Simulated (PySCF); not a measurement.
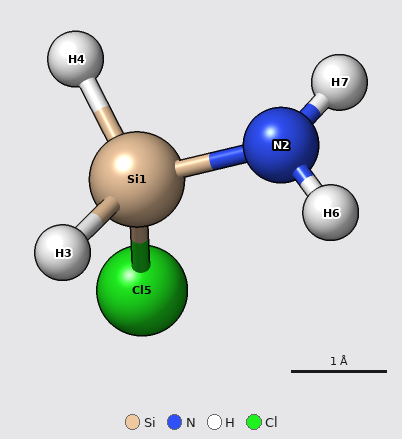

The structure as given in the input (ball-and-stick view, seen at a tilt; atoms are numbered from 1 in the order of the input). Bond lengths as drawn: Cl–Si 2.07 Å, H–N 1.01 Å, H–Si 1.48 Å and N–Si 1.70 Å.

**Frequency calculation of SiNH4Cl**

- system: SiNH4Cl
- method: RKS PBE0-D4/def2-TZVP, density fitting (PySCF 2.14.0)

The geometry comes from this level: PBE0-D4/def2-TZVP.

The input
```python
import json, numpy as np
from pyscf import gto, scf, dft, mp, cc
EV, BOHR = 27.211386245988, 0.529177210903
mol = gto.M(atom="""
Si -0.561829 -0.675301 -0.745618
N 0.986675 -0.410847 -0.093835
H -0.422698 -0.915486 -2.197360
H -1.185817 -1.803536 -0.023068
Cl -1.881043 0.911015 -0.560503
H 1.637597 0.201098 -0.559331
H 1.123764 -0.396159 0.904080
""", basis="def2-tzvp", charge=0, spin=0, max_memory=8670, verbose=0)
def mean_field(mol, dm=None):
    mf = dft.RKS(mol, xc="pbe0").density_fit()
    mf.conv_tol = 1e-9; mf.grids.level = 4
    mf.kernel(dm0=dm)
    if not mf.converged: mf = mf.newton().run(mf.mo_coeff, mf.mo_occ)
    assert mf.converged
    return mf
def d4(mol):
    from pyscf.dispersion.dftd4 import DFTD4Dispersion
    real = gto.M(atom=[(mol.atom_pure_symbol(i), mol.atom_coord(i)) for i in range(7)], unit='B', charge=mol.charge, spin=None, basis='def2-svp', verbose=0)
    r = DFTD4Dispersion(real, xc="pbe0", atm=True).get_dispersion(grad=True); return r["energy"], r["gradient"]
def energy_and_gradient(mol, dm=None):
    mf = mean_field(mol, dm); e, g = d4(mol)
    return mf, (mf.e_tot + e) * EV, (mf.nuc_grad_method().kernel()[:7] + g) * EV / BOHR
out = {}
from pyscf.hessian import thermo
mf = mean_field(mol); n = mol.natm; h = mf.Hessian().kernel(); x0 = mol.atom_coords()
for i in range(n):
    for a in range(3):
        g = []
        for s in (1, -1):
            x = x0.copy(); x[i, a] += s * 0.005; g.append(d4(mol.set_geom_(x, unit='B', inplace=False))[1])
        h[i, :, a, :] += (g[0] - g[1]) / 0.01
for i in range(n): h[i, i] -= h[i].sum(0)  # translational sum rule: the analytic Hessian lacks the grid's response
w = thermo.harmonic_analysis(mol, h, imaginary_freq=False)['freq_wavenumber']; r = w[w > 0] * 1.239842e-4; T = [298.15, 498.15, 698.15, 898.15]
print("Vibrations: " + " ".join(f"{a:.2f}" for a in w) + f" cm⁻¹, zero-point energy {r.sum() / 2:.6f} eV")
A = [r.sum() / 2 + 8.617333e-5 * t * np.log(1 - np.exp(-r / 8.617333e-5 / t)).sum() for t in T]
out.update(energy=(mf.e_tot + d4(mol)[0]) * EV, converged=True, hessian=(h.transpose(0, 2, 1, 3).reshape(3 * n, -1) * EV / BOHR**2).round(5).tolist(), temperatures=T, free_energy=A)
out['s2'] = mf.spin_square()[0]; out['nelec'] = mol.nelec
print(f"Total energy {out['energy']:.6f} eV, <S^2> {out['s2']:.4f}")
json.dump(out, open("out.json", "w"), default=float)
```

Command:
```bash
OMP_NUM_THREADS=4 python run.py
```

What the program printed
```
Vibrations: 232.49 240.93 428.72 526.21 535.97 758.47 875.12 898.79 911.49 939.42 1585.30 2257.77 2268.04 3603.83 3696.99 cm⁻¹, zero-point energy 1.224937 eV
Total energy -21949.865995 eV, <S^2> 0.0000
```

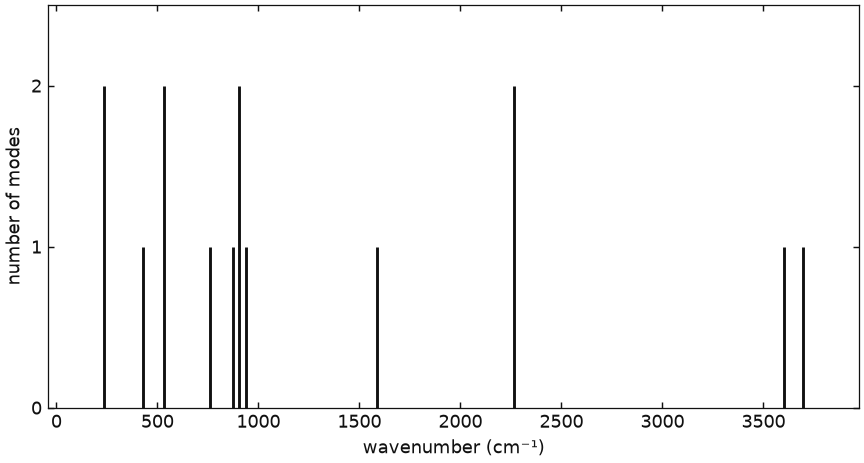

Harmonic vibrational wavenumbers from the force constants; neighbouring modes closer than 16 cm⁻¹ are counted in one stick. 15 modes from 233 to 3697 cm⁻¹, none imaginary.

Results in brief

```csv
quantity,value
outcome,converged
total energy,−21949.8660 eV
hardware,"4 threads of Arm Neoverse V2, 23 GiB of memory available, shared host"
wall time,98 s (CPU time 6 min)
peak memory,1.7 GiB
```
